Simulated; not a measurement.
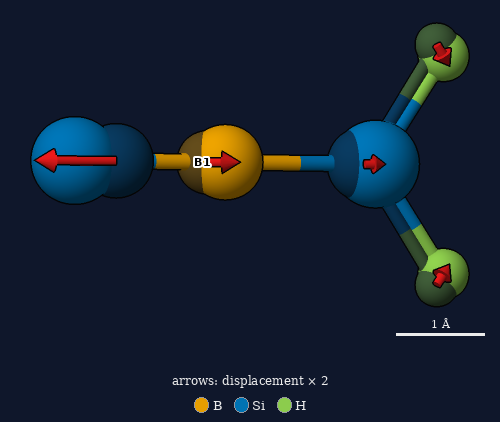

A relaxation of BSi₂H₂ (multiplicity 2). The starting structure is drawn faded, the final one solid; red arrows show the displacements, 2 times their true length. The two geometries are superimposed by the best rigid fit.

A ball-and-stick model, seen at a tilt.

Theory: UKS PBE-D4/def2-SVP.

Input file:
```yaml
crystal:
  periodic: [false, false, false]
  atoms:
    - {symbol: B, position_ang: [-0.074858, -0.526946, 1.134296]}
    - {symbol: Si, position_ang: [0.105842, -1.108350, 2.212341]}
    - {symbol: Si, position_ang: [-0.022904, 0.290090, -0.582189]}
    - {symbol: H, position_ang: [-0.380568, -0.510565, -1.956809]}
    - {symbol: H, position_ang: [0.372489, 1.855771, -0.807639]}
basis:
  gaussian: {orbitals: def2-SVP}
magnetization: {spin_polarized: true, initial_magnetization: 1}
hamiltonian: {xc: pbe, dispersion: d4}
relax: {f_tol: 0.03, max_steps: 250}
```

Run as
```bash
dft run in.yaml --threads 2 --pin off --events-out ev --progress --plain --max-ram 4352MiB
```

Question: Atoms of which element are displaced furthest, and by how much?

Answer: Silicon: up to 0.49 Å, against 0.19 Å for boron.

Question: Describe the change and its energy.

Answer: After 7 geometry steps the energy has fallen by 246.9 kcal/mol. Largest force component: 44 eV/Å at the start, 0.006 eV/Å at the end. The largest move after the best rigid fit is that of Si2, 0.49 Å. Largest moves by element: Si 0.49 Å, B 0.19 Å, H 0.16 Å. Some distances before and after: B1–Si2 1.238 → 1.883 Å, Si3–H4 1.631 → 1.502 Å, B1–Si3 1.902 → 1.871 Å. Among the angles between lasting bonds that change: Si2–B1–Si3 169.6° → 179.4°, H4–Si3–H5 114.1° → 111.4°.

Cost: the run behind this (5 atoms in its input) took 16 s on 2 threads of Arm Neoverse V2. The host was shared, and the program was a development build.
